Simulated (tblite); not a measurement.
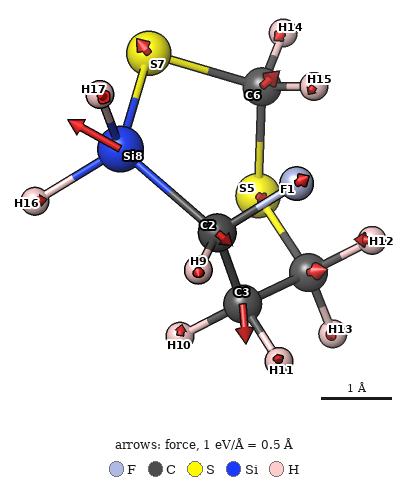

Starting geometry of C$_{4}$H$_{9}$FS$_{2}$Si with the computed forces as red arrows. Style: ball-and-stick. Shown from a free direction.

These are results of GFN2-xTB geometry optimisation, gas phase (tblite 0.8.0), not measurements. 

**Is this structure relaxed? If not, where do the atoms go?**

It isn't relaxed: the largest force vector, on the Si atom, is 1.77 eV/Å. The final displacements have little in common with the starting forces (cosine between the two patterns 0.09). An S atom moves most after the best rigid fit: 0.79 Å. Largest moves by element: S 0.79 Å, H 0.73 Å, F 0.29 Å, C 0.19 Å, Si 0.14 Å. Among the contacts that change: S–Si 3.727 → 3.204 Å, C–Si 1.864 → 1.931 Å, H–Si 1.485 → 1.454 Å, C–S 1.804 → 1.831 Å. Bond angles that change, for instance: H–Si–H 106.9° → 113.8°, S–Si–H 108.0° → 101.6°, S–C–S 111.8° → 115.7°. Groups turn about S–Si by about 45°, C–S by about 40°, C–S by about 20°. Over 73 geometry steps the energy falls by 21.5 kJ/mol.

The GFN2-xTB geometry optimisation behind this (17 atoms in its input) took 1.6 s of wall time on one thread of Intel Xeon at 2.7 GHz, with a peak memory of 0.18 GiB. The host was shared, so the time is rough.
